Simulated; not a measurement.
# Co3BiC2, from a guessed structure to a relaxed one

Starting from a made-up structure for Co3BiC2, the aim is the relaxed cell, its shortest contacts and, where a second run follows, its electronic structure.

Main program and level: unnamed code; DFT, PBEsol, plane-wave PAW, files of the set soft_1, scalar-relativistic, ferromagnetic start, cell and ions relaxed at zero pressure; PAW set soft_1.

**1. The starting structure**

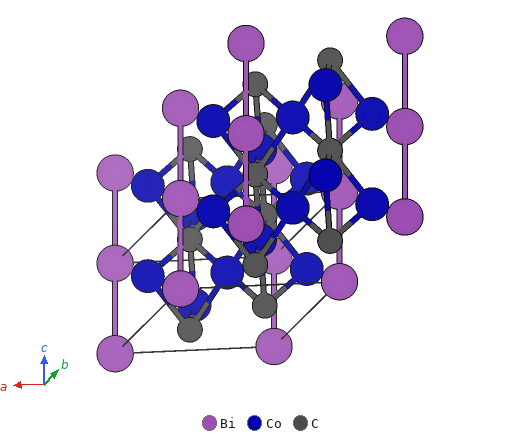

The starting structure, seen from a free direction (bismuth purple, cobalt blue, carbon dark grey). 1×2×2 cells are drawn. Some periodic images of atoms are drawn too.

**2. Relaxation of the guess**

The guessed cell has no reason to be at equilibrium. It is relaxed with the atoms, within the space group of the guess.

Input file input.yaml:

```yaml
crystal:
  lattice:
    - [5.168, 0.0, 0.0]
    - [-2.584, 4.475619287, 0.0]
    - [0.0, 0.0, 3.263]
  atoms:
    - { symbol: Bi, position: [0.0, 0.0, 0.0] }
    - { symbol: Co, position: [0.0, 0.5, 0.5], spin: 2.0 }
    - { symbol: Co, position: [0.5, 0.5, 0.5], spin: 2.0 }
    - { symbol: Co, position: [0.5, 0.0, 0.5], spin: 2.0 }
    - { symbol: C, position: [0.666666667, 0.333333333, 0.0] }
    - { symbol: C, position: [0.333333333, 0.666666667, 0.0] }
magnetization:
  spin_polarized: true
kpoints:
  mp_grid: { grid: [6, 6, 8] }
scf:
  occupations: { method: fermi_dirac, width: 0.05 }
hamiltonian:
  xc: pbesol
  pseudopotentials: { kind: paw, paw: { folder: soft_1 }, xc_functional: pbe }
relax:
  f_tol: 0.015
  max_steps: 70
  cell: {}
output:
  forces: true
  stress: true
```

On the command line:

```console
$ dft run input.yaml --threads 4 --pin off --max-ram 10240MiB --backend cpu --events-out ev --progress --plain --runs-dir out
```

Numbers of over 12 decimals in the logs are rounded to 6 here.

Log:

```text
Engine: dft, aarch64-unknown-linux-gnu
Pseudopotentials: kind: paw
Pseudopotential: Bi, paw, valence charge 15, recommended cutoff 420 eV (normal), soft_1/Bi.paw
Pseudopotential: Co, paw, valence charge 17, recommended cutoff 420 eV (normal), soft_1/Co.paw
Pseudopotential: C, paw, valence charge 4, recommended cutoff 420 eV (normal), soft_1/C.paw
Functional definition: PBEsol
  exchange = pbesol_x
  correlation = pbesol_c
Crystal: 6 atoms, lattice volume = 75.473 Å³
Basis set: ecut = 420 eV, 1481 PW (Γ), exchange–correlation on 72×72×48 points (8 copies of the dense FFT grid, shifted against one another)
Bands: 48, of which v1, the nominal top of the filled ones, is band 37 counted from 1 (36 counted from 0)
Symmetry: 24 space group operations
Space group: P6/mmm (ITA 191), of the structure as read, at distance tolerance 4.2e-5 Å
Magnetic group: BNS 191.233 (UNI 1463), of the structure as read, at distance tolerance 4.2e-5 Å
k-points: 35 of 288
Non-local potential: Bi, projectors of the file, l = 0: 2, l = 1: 2, l = 2: 2, l = 3: 1
Non-local potential: Co, projectors of the file, l = 0: 3, l = 1: 2, l = 2: 3, l = 3: 1
Non-local potential: C, projectors of the file, l = 0: 2, l = 1: 2, l = 2: 1
PAW form: soft (Blöchl's): semilocal exchange-correlation on the pseudo side does not see the compensation charge
PAW frozen core: Bi, regenerated for the run's functional, and the local potential with it (the file was generated under x = pbe(κ = 0.804, μ = 0.219515), c = pbe(β = 0.066725))
PAW frozen core: Co, regenerated for the run's functional, and the local potential with it (the file was generated under x = pbe(κ = 0.804, μ = 0.219515), c = pbe(β = 0.066725))
PAW frozen core: C, regenerated for the run's functional, and the local potential with it (the file was generated under x = pbe(κ = 0.804, μ = 0.219515), c = pbe(β = 0.066725))
PAW one-centre angular grid: Bi, 590 points (default); XC on 64 Gauss nodes
PAW one-centre angular grid: Co, 590 points (default); XC on 64 Gauss nodes
PAW one-centre angular grid: C, 110 points (default); XC on 64 Gauss nodes
Initial density: superposition of atomic densities (chi_scale 0.1, normalization cell, long waves kept (reshape's long-wave potential 0.01 eV rms))
Starting moments: Σ|m| = 6 μB on 3 of 6 sites
Initial wavefunctions: pseudopotential atomic-orbital guess
Functional: x = pbesol(κ = 0.804, μ = 0.123457), c = pbesol(β = 0.046)
SCF iter   1: F=—  HF=-28009.012609 eV  |F-HF|=—  |Δ(HF+E_count)|=         —  Δρ=2.54e-2 (↑2.38e-2 ↓2.54e-2)  dr2=3.23e0  dr2_m=4.46e-2  M=5.182 μB ∫|m|=5.543 μB  β_m=0.30  ethr=3.10e-3  ⟨swp⟩=5.5  Hψ=10775  notcnv=0  defer=15
Mixer restart at iter 1: flushing history
preconditioner: auto → Kerker (q_TF=auto, 2.719 Å⁻¹)  [metal: Δε(μ)=0.005 eV  Ē_g=10.959 eV  σ=0.050 eV  W_gap=0.03  n_scr=26 (ndim 8)  ℏωp=30.2 eV  f_vac=0.000  D(μ)=9.04/eV (n_scr^D=136)]
spin=Collinear: Kerker preconditioning applied to the charge; magnetization (m = ρ↑ − ρ↓) channel mixes plain (no charge-response kernel on spin).
SCF iter   2: F=—  HF=-28009.452181 eV  |F-HF|=—  |Δ(HF+E_count)|=   4.40e-1  Δρ=3.27e-2 (↑1.73e-2 ↓3.27e-2)  dr2=2.41e0  dr2_m=1.07e-1  M=4.781 μB ∫|m|=5.248 μB  β_m=0.65  ethr=3.10e-3  ⟨swp⟩=1.9  Hψ=4167  notcnv=0  defer=101
SCF iter   3: F=—  HF=-28011.038076 eV  |F-HF|=—  |Δ(HF+E_count)|=    1.59e0  Δρ=3.95e-2 (↑1.58e-2 ↓3.95e-2)  dr2=1.57e0  dr2_m=4.13e-1  M=4.032 μB ∫|m|=4.718 μB  β_m=0.33  ethr=3.10e-3  ⟨swp⟩=2.1  Hψ=4483  notcnv=0  defer=182
SCF iter   4: F=—  HF=-28011.281959 eV  |F-HF|=—  |Δ(HF+E_count)|=   2.44e-1  Δρ=3.63e-2 (↑1.11e-2 ↓3.63e-2)  dr2=1.24e0  dr2_m=3.05e-1  M=3.664 μB ∫|m|=4.391 μB  β_m=0.16  ethr=2.12e-3  ⟨swp⟩=2.0  Hψ=4403  notcnv=0  defer=182
SCF iter   5: F=—  HF=-28011.744515 eV  |F-HF|=—  |Δ(HF+E_count)|=   4.63e-1  Δρ=2.39e-2 (↑2.39e-2 ↓1.38e-2)  dr2=5.26e-1  dr2_m=1.85e-1  M=3.223 μB ∫|m|=3.983 μB  β_m=0.46  ethr=1.67e-3  ⟨swp⟩=2.1  Hψ=4824  notcnv=0  defer=182
SCF iter   6: F=—  HF=-28011.662943 eV  |F-HF|=—  |Δ(HF+E_count)|=   8.16e-2  Δρ=8.89e-3 (↑4.94e-3 ↓8.89e-3)  dr2=1.02e-1  dr2_m=7.02e-3  M=2.442 μB ∫|m|=3.016 μB  β_m=0.53  ethr=7.11e-4  ⟨swp⟩=2.7  Hψ=5616  notcnv=0  defer=178
SCF iter   7: F=—  HF=-28012.315312 eV  |F-HF|=—  |Δ(HF+E_count)|=         —  Δρ=6.30e-2 (↑6.30e-2 ↓6.05e-2)  dr2=2.30e-2  dr2_m=2.62e0  M=0.195 μB ∫|m|=0.526 μB  β_m=1.00  ethr=1.38e-4  ⟨swp⟩=2.7  Hψ=5533  notcnv=0  defer=178
Mixer restart at iter 7: flushing history
SCF iter   8: F=—  HF=-28012.016491 eV  |F-HF|=—  |Δ(HF+E_count)|=   2.99e-1  Δρ=1.58e-2 (↑1.36e-3 ↓1.58e-2)  dr2=1.53e-1  dr2_m=3.82e-2  M=0.117 μB ∫|m|=0.233 μB  β_m=0.53  ethr=6.76e-5  ⟨swp⟩=2.2  Hψ=6345  notcnv=0  defer=200
SCF iter   9: F=—  HF=-28012.028786 eV  |F-HF|=—  |Δ(HF+E_count)|=   1.23e-2  Δρ=8.81e-3 (↑8.81e-3 ↓2.98e-3)  dr2=1.36e-2  dr2_m=2.24e-2  M=0.075 μB ∫|m|=0.153 μB  β_m=0.54  ethr=6.76e-5  ⟨swp⟩=2.9  Hψ=6600  notcnv=0  defer=202
SCF iter  10: F=—  HF=-28012.017490 eV  |F-HF|=—  |Δ(HF+E_count)|=   1.13e-2  Δρ=6.80e-3 (↑1.34e-3 ↓6.80e-3)  dr2=2.12e-2  dr2_m=1.12e-2  M=0.056 μB ∫|m|=0.111 μB  β_m=0.45  ethr=1.83e-5  ⟨swp⟩=2.1  Hψ=6981  notcnv=0  defer=202
SCF iter  11: F=—  HF=-28012.014928 eV  |F-HF|=—  |Δ(HF+E_count)|=   2.56e-3  Δρ=2.28e-3 (↑2.28e-3 ↓5.30e-4)  dr2=1.41e-3  dr2_m=1.20e-3  M=0.021 μB ∫|m|=0.038 μB  β_m=0.84  ethr=1.83e-5  ⟨swp⟩=2.0  Hψ=5455  notcnv=0  defer=202
SCF iter  12: F=—  HF=-28012.015328 eV  |F-HF|=—  |Δ(HF+E_count)|=   4.01e-4  Δρ=1.06e-3 (↑1.06e-3 ↓2.01e-4)  dr2=4.40e-4  dr2_m=2.66e-4  M=0.008 μB ∫|m|=0.015 μB  β_m=0.92  ethr=1.90e-6  ⟨swp⟩=2.0  Hψ=4825  notcnv=0  defer=202
SCF iter  13: F=—  HF=-28012.015237 eV  |F-HF|=—  |Δ(HF+E_count)|=   9.18e-5  Δρ=2.07e-4 (↑9.39e-5 ↓2.07e-4)  dr2=2.32e-5  dr2_m=1.43e-5  M=-0.002 μB ∫|m|=0.004 μB  β_m=0.86  ethr=5.94e-7  ⟨swp⟩=1.5  Hψ=3928  notcnv=0  defer=202
SCF iter  14: F=—  HF=-28012.015236 eV  |F-HF|=—  |Δ(HF+E_count)|=   2.63e-7  Δρ=1.97e-5 (↑1.97e-5 ↓5.38e-6)  dr2=4.54e-7  dr2_m=7.54e-8  M=0.000 μB ∫|m|=0.000 μB  β_m=0.93  ethr=3.13e-8  ⟨swp⟩=2.0  Hψ=3937  notcnv=0  defer=202
SCF iter  15: F=—  HF=-28012.680803 eV  |F-HF|=—  |Δ(HF+E_count)|=         —  Δρ=7.65e-2 (↑7.65e-2 ↓7.49e-2)  dr2=2.11e-2  dr2_m=3.94e0  M=2.234 μB ∫|m|=2.385 μB  β_m=1.00  ethr=6.13e-10  ⟨swp⟩=1.8  Hψ=3814  notcnv=0  defer=202
Mixer restart at iter 15: flushing history
SCF iter  16: F=—  HF=-28012.012449 eV  |F-HF|=—  |Δ(HF+E_count)|=   6.68e-1  Δρ=3.13e-2 (↑3.13e-2 ↓2.75e-2)  dr2=1.24e-2  dr2_m=5.91e-1  M=1.221 μB ∫|m|=1.477 μB  β_m=0.93  ethr=6.76e-5  ⟨swp⟩=2.3  Hψ=5881  notcnv=0  defer=202
[...]
SCF 3 converged in 12 iterations: F = -28013.839792 eV  dr2 = 3.32e-8
relax step   3: F+E_penalty+E_count = -28013.83979170 eV  Δ(F+E_penalty+E_count) = -5.910e-1 eV  max|allowed force component| = 4.780e-17 eV/Å  Δτ_max = 0.0000 Å  P = -4.290 GPa  Ω = 64.008 Å³  energy of the carried Pulay correction = +9.762e-3 eV  (12 SCF iters, dr2 threshold 6.00e-7 eV, accepted)
[...]
relax step   4: F+E_penalty+E_count = -28013.91011189 eV  Δ(F+E_penalty+E_count) = -7.032e-2 eV  max|allowed force component| = 3.624e-17 eV/Å  Δτ_max = 0.0000 Å  P = +2.658 GPa  Ω = 62.494 Å³  energy of the carried Pulay correction = +1.117e-2 eV  (12 SCF iters, dr2 threshold 6.00e-7 eV, accepted)
[...]
relax step   5: F+E_penalty+E_count = -28013.91737623 eV  Δ(F+E_penalty+E_count) = -7.264e-3 eV  max|allowed force component| = 3.701e-17 eV/Å  Δτ_max = 0.0000 Å  P = -0.395 GPa  Ω = 63.353 Å³  energy of the carried Pulay correction = +1.036e-2 eV  (10 SCF iters, dr2 threshold 6.00e-7 eV, accepted)
[...]
relax step   6: F+E_penalty+E_count = -28013.91759880 eV  Δ(F+E_penalty+E_count) = -2.226e-4 eV  max|allowed force component| = 3.624e-17 eV/Å  Δτ_max = 0.0000 Å  P = +0.002 GPa  Ω = 63.250 Å³  energy of the carried Pulay correction = +1.046e-2 eV  (9 SCF iters, dr2 threshold 4.48e-7 eV, accepted)
[...]
relax step   7: F+E_penalty+E_count = -28013.91050568 eV  Δ(F+E_penalty+E_count) = +7.093e-3 eV  max|allowed force component| = 3.238e-17 eV/Å  Δτ_max = 0.0000 Å  P = -0.064 GPa  Ω = 63.250 Å³  stress off target by 8.72e-2 GPa  SCF on the basis re-selected at this cell (its energy is not comparable with the rows above)  (13 SCF iters)
[...]
relax step   8: F+E_penalty+E_count = -28013.91052862 eV  Δ(F+E_penalty+E_count) = -2.294e-5 eV  max|allowed force component| = 4.472e-17 eV/Å  Δτ_max = 0.0000 Å  P = +0.000 GPa  Ω = 63.235 Å³  energy of the carried Pulay correction = +1.935e-5 eV  (7 SCF iters, dr2 threshold 1.90e-8 eV, accepted)
iter 1 solved again at ethr=7.70e-8 eV; its pass at ethr=3.10e-3 eV (dr2=5.70e-5 eV) is discarded
SCF iter   1: F=—  HF=-28013.910476 eV  |F-HF|=—  |Δ(HF+E_count)|=         —  Δρ=1.47e-6 (↑1.20e-6 ↓1.47e-6)  dr2=1.42e-9  dr2_m=6.47e-11  M=0.700 μB ∫|m|=0.792 μB  β_m=0.65  ethr=7.70e-8  ⟨swp⟩=3.0  Hψ=20636  notcnv=0
eigensolver tolerance schedule: the retry pair's looser diagonalisation over-reported the residual by 40233.32 of it (diagonalisation noise at 1494.30 of the residual, at the tolerance the schedule requests for it); recorded, not acted on — ethr = c·dr2/N_el stays at c = 1.0e-1
preconditioner: auto → none  [metal: Δε(μ)=0.022 eV  Ē_g=12.495 eV  σ=0.050 eV  W_gap=0.11  n_scr=8 (ndim 8)  ℏωp=33.0 eV  f_vac=0.000  D(μ)=4.18/eV (n_scr^D=44)]
SCF iter   2: F=—  HF=-28013.910476 eV  |F-HF|=—  |Δ(HF+E_count)|=   2.27e-7  Δρ=1.38e-6 (↑1.38e-6 ↓8.26e-7)  dr2=1.98e-9  dr2_m=7.28e-11  M=0.700 μB ∫|m|=0.792 μB  β_m=0.30  ethr=1.91e-12  ⟨swp⟩=3.2  Hψ=8396  notcnv=0
SCF iter   3: F=—  HF=-28013.910476 eV  |F-HF|=—  |Δ(HF+E_count)|=  5.57e-10  Δρ=5.69e-7 (↑5.59e-7 ↓5.69e-7)  dr2=9.72e-11  dr2_m=3.39e-11  M=0.700 μB ∫|m|=0.792 μB  β_m=0.41  ethr=1.91e-12  ⟨swp⟩=2.0  Hψ=4523  notcnv=0
SCF iter   4: F=—  HF=-28013.910476 eV  |F-HF|=—  |Δ(HF+E_count)|=   1.71e-9  Δρ=5.89e-7 (↑5.89e-7 ↓2.25e-7)  dr2=3.10e-10  dr2_m=2.90e-11  M=0.700 μB ∫|m|=0.792 μB  β_m=0.41  ethr=1.00e-12  ⟨swp⟩=1.0  Hψ=3360  notcnv=0
SCF iter   5: F=—  HF=-28013.910476 eV  |F-HF|=—  |Δ(HF+E_count)|=  6.73e-10  Δρ=4.33e-7 (↑4.33e-7 ↓1.58e-7)  dr2=1.35e-10  dr2_m=2.43e-11  M=0.700 μB ∫|m|=0.792 μB  β_m=0.53  ethr=1.00e-12  ⟨swp⟩=2.0  Hψ=3880  notcnv=0
SCF iter   6: F=—  HF=-28013.910476 eV  |F-HF|=—  |Δ(HF+E_count)|=  7.35e-10  Δρ=3.14e-7 (↑3.14e-7 ↓7.89e-8)  dr2=7.39e-11  dr2_m=9.49e-12  M=0.700 μB ∫|m|=0.792 μB  β_m=0.64  ethr=1.00e-12  ⟨swp⟩=2.0  Hψ=4356  notcnv=0
SCF iter   7: F=—  HF=-28013.910476 eV  |F-HF|=—  |Δ(HF+E_count)|=  2.33e-10  Δρ=4.22e-8 (↑4.22e-8 ↓3.55e-8)  dr2=4.50e-13  dr2_m=6.10e-13  M=0.700 μB ∫|m|=0.792 μB  β_m=0.69  ethr=1.00e-12  ⟨swp⟩=2.0  Hψ=4327  notcnv=0
SCF iter   8: F=-28013.910476 eV  HF=-28013.910476 eV  |F-HF|=3.64e-11  |Δ(HF+E_count)|=  1.46e-11  Δρ=1.54e-7 (↑1.54e-7 ↓1.28e-7)  dr2=4.31e-11  dr2_m=1.36e-13  M=0.700 μB ∫|m|=0.792 μB  ethr=1.00e-12  ⟨swp⟩=2.2  Hψ=8825  notcnv=0
SCF 9 converged in 8 iterations: F = -28013.910476 eV  dr2 = 4.31e-11
relax step   9: F+E_penalty+E_count = -28013.91047552 eV  Δ(F+E_penalty+E_count) = +5.310e-5 eV  max|allowed force component| = 2.313e-17 eV/Å  Δτ_max = 0.0000 Å  P = -0.000 GPa  Ω = 63.235 Å³  stress off target by 1.34e-3 GPa  SCF on the basis re-selected at this cell (its energy is not comparable with the rows above)  (8 SCF iters)
basis re-selected at this cell: Δ(F+E_penalty+E_count) = +5.310e-5 eV, ΔP = -0.000 GPa vs the last step (what re-selecting the basis moved, of the pressure what is left beyond the Pulay correction that the steps carried, after the strain that the cell walked since its last selection, with what the two solves' SCF thresholds leave and, on support functions, any second-order correction that the steps lacked; it is no m [...]
SCF converged after 8 iterations
Magnetization: 0.7003 μB (37.3502 up, 36.6498 down)
Absolute magnetization: 0.7927 μB (∫|ρ↑−ρ↓|, with the PAW one-centre terms)
Spin contamination: 0.0124 ħ² per cell (⟨S²⟩ above its minimum at these occupations)
Per-site moments (μB) at R_I (Å): [(-0.00586166, 1.169242), (0.238683, 0.840863), (0.238683, 0.840863), (0.238683, 0.840863), (-0.00211947, 0.840863), (-0.00211947, 0.840863)]
Free energy (F): -28013.910476 eV
Harris-Foulkes:  -28013.910476 eV  (|F-HF|=3.64e-11)
Internal energy: -28013.874823 eV  (E = F + TS)
E sigma→0 (E₀):  -28013.892649 eV
Entropy (-TS):   -0.035653 eV (-5.942 meV/atom)
Fermi energy:    18.499178 eV
--- Per-component energies (eV) ---
  E_band       = -650.382692
  E_kinetic    = 1310.045960
  E_local      = -9964.703270  (includes V_loc(G=0)·N_el)
  E_nonlocal   = 1774.513265
  E_hartree    = 4410.233712
  E_xc         = -524.092138
  E_vxc        = -608.572473  (∫ρ·V_xc dr)
  E_paw        = -15322.435036  (= ΣΔE_a)
  E_vpaw       = -1982.134605  (= ΣTr[D̂ρ^β])
  E_aug_tail   = 0.000230  (compensation charges beyond the density's cutoff)
  E_ewald      = -9698.134799
  E_core_change = 0.697254  (= ΣΔE_core)
  E_smearing   = -0.035653  (= −TS)
  E_closure    = -0.000000  (closes the sum)
  Σ components = -28013.910476   (vs F -28013.910476, Δ=0.00e0)
--- Forces (eV/Å), atoms counted from 1 ---
  atom   1  Bi     0.00000000     0.00000000     0.00000000
  atom   2  Co    -0.00000000    -0.00000000     0.00000000
  atom   3  Co    -0.00000000     0.00000000     0.00000000
  atom   4  Co     0.00000000     0.00000000     0.00000000
  atom   5  C      0.00000000    -0.00000000     0.00000000
  atom   6  C     -0.00000000     0.00000000     0.00000000
  max |Σ_I F_I| component: 1.16e-18 eV/Å
--- Stress (GPa, compression-positive) ---
        0.000467      -0.000000       0.000000
       -0.000000       0.000467       0.000000
        0.000000       0.000000      -0.001343
  P = ⅓ Tr σ = -0.0001 GPa (-0.001 kbar)
--- Relaxed structure (7 steps of the walk, 7 accepted, 2 SCFs on fresh bases) ---
  F+E_penalty+E_count = -28013.91047552 eV   max|allowed force component| = 2.313e-17 eV/Å   (the final SCF, on the basis selected at the relaxed cell)
  cell:  # Å, volume = 63.2348 Å³
    - [5.075426, 0, 0.0]
    - [-2.537713, 4.395448, 0.0]
    - [0.0, 0.0, 2.834527]
  atoms:
    - { symbol: Bi, position: [0, 0, 0.0] }
    - { symbol: Co, position: [5.551115123125783e-17, 0.500000, 0.5] }
    - { symbol: Co, position: [0.5, 0.500000, 0.5] }
    - { symbol: Co, position: [0.5, 0, 0.5] }
    - { symbol: C, position: [0.666667, 0.333333, 0.0] }
    - { symbol: C, position: [0.333333, 0.666667, 0.0] }
```

The job ended after 41 s (4 threads of Arm Neoverse V2, shared host; peak memory 0.61 GiB).

The steps of the relaxation:

```
step  energy less that of the first step (eV)  largest force component (eV/Å)  pressure (GPa)  volume (Å³)
   1                                   0.0000                          0.0000          -30.26        75.47
   2                                  -1.2336                          0.0000          -19.57        69.13
   3                                  -1.8246                          0.0000           -4.29        64.01
   4                                  -1.8949                          0.0000            2.66        62.49
   5                                  -1.9021                          0.0000           -0.39        63.35
   6                                  -1.9024                          0.0000            0.00        63.25
  7*                                  -1.8953                          0.0000           -0.06        63.25
   8                                  -1.8953                          0.0000            0.00        63.23
  9*                                  -1.8952                          0.0000            0.00        63.23
```

Relaxation steps marked * repeat the geometry before them on a plane-wave basis chosen anew for their cell, so energy and pressure can jump there.

The run keeps the 24 symmetry operations that it works with, so distortions that break them were not tested.

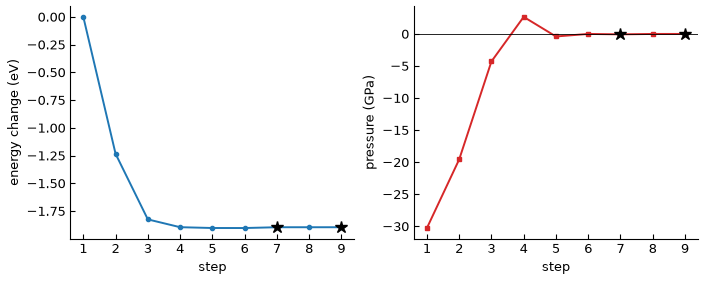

Energy and pressure along the relaxation. Stars mark steps on a basis chosen anew.

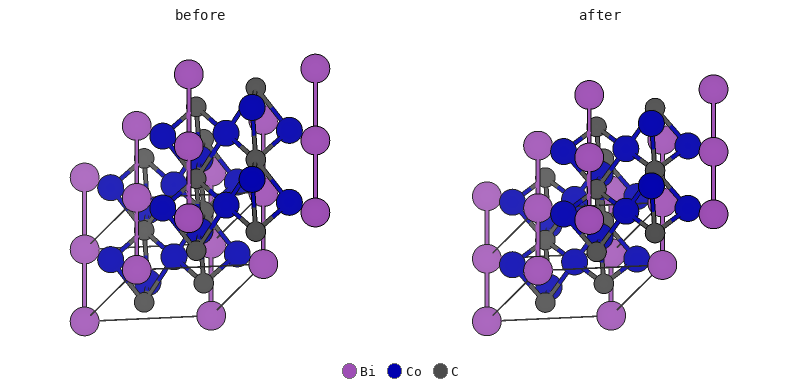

Before and after, at one scale.

```
     cell as run  before  after   change
           a (Å)   5.168  5.075   -1.8 %
           b (Å)   5.168  5.075   -1.8 %
           c (Å)   3.263  2.835  -13.1 %
volume (Å³/atom)   12.58  10.54  -16.2 %
```

The relaxed structure:

```xyz
6
Lattice="5.0754 0.0000 0.0000 -2.5377 4.3954 0.0000 0.0000 0.0000 2.8345" Properties=species:S:1:pos:R:3 pbc="T T T"
Bi    0.0000    0.0000    0.0000
Co   -1.2689    2.1977    1.4173
Co    1.2689    2.1977    1.4173
Co    2.5377    0.0000    1.4173
C     2.5377    1.4651    0.0000
C     0.0000    2.9303    0.0000
```

Numbers from this step:

```yaml
free_energy: -28013.9105 eV
energy_at_zero_smearing: -28013.8926 eV
smearing_term_ts: 0.03565 eV
fermi_energy: 18.50 eV
magnetization: 0.7003 μB
absolute_magnetization: 0.7927 μB
site_moments: -0.005862, 0.2387, 0.2387, 0.2387, -0.002119, -0.002119 μB
electrons: 74
symmetry_operations: 24
pressure: -1.36e-4 GPa
```

Site moment by atom:

```
atom  site moment (μB)
 Bi1            -0.006
 Co2             0.239
 Co3             0.239
 Co4             0.239
  C5            -0.002
  C6            -0.002
```

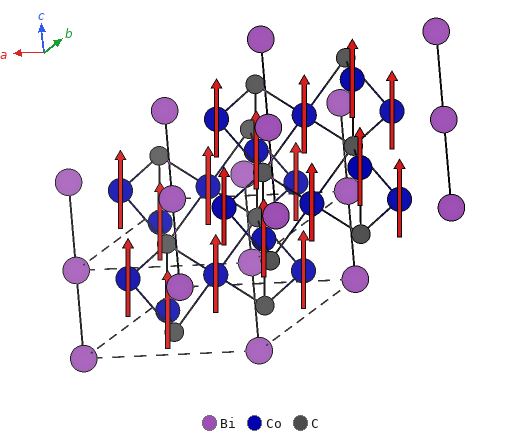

Site moment as arrows, the longest 0.239 μB. Up and down stand for the sign. Arrows give size and sign along the axis of quantisation, drawn up and down the page. 1×2×2 cells are drawn. Some periodic images of atoms are drawn too.

Shortest distances by pair of elements, guess and relaxed (not always the same contact):

```
 pair  guess (Å)  relaxed (Å)
 C–Co      2.211        2.038
Co–Co      2.584        2.538
Bi–Bi      3.263        2.835
  C–C      2.984        2.835
Bi–Co      3.056        2.907
```

The relaxation ends with a pressure of 0.00 GPa.

**3. Results**

```json
{
 "space group, relaxed": "P6/mmm",
 "conventional cell": "a = 5.075, b = 5.075, c = 2.835 Å; α = 90.0°, β = 90.0°, γ = 120.0°",
 "volume per atom": "10.54 Å³ (guess 12.58)",
 "total moment": "0.70 μB in the cell of 6 atoms"
}
```

In words: Co3BiC2 relaxes to P6/mmm with a = 5.075, b = 5.075 and c = 2.835 Å. The guessed volume was 19 % too large. The space group P6/mmm was held in the relaxation, so the end point is a stationary structure within it and may be a saddle against distortions or other arrangements. The input starts from parallel moments, and no other start was typed. Mesh and cutoff weren't tested. A vector of the cell changed its length by 13 %, more than the volume shows. Spin-orbit coupling is left out, which can matter for elements this heavy. No dispersion term is used, so weakly bound directions may come out too long. Nothing here tests whether the compound is stable against decomposition.

[Logs are printed without paths, hosts, clocks, repeated set-up lines and the standing remarks that a program may print on its own settings, such as how far it seeks lower states.]

[Hosts, paths, dates, database ids (printed as entryN), source tags and the programs' standing remarks are cut or masked in the printed files.]
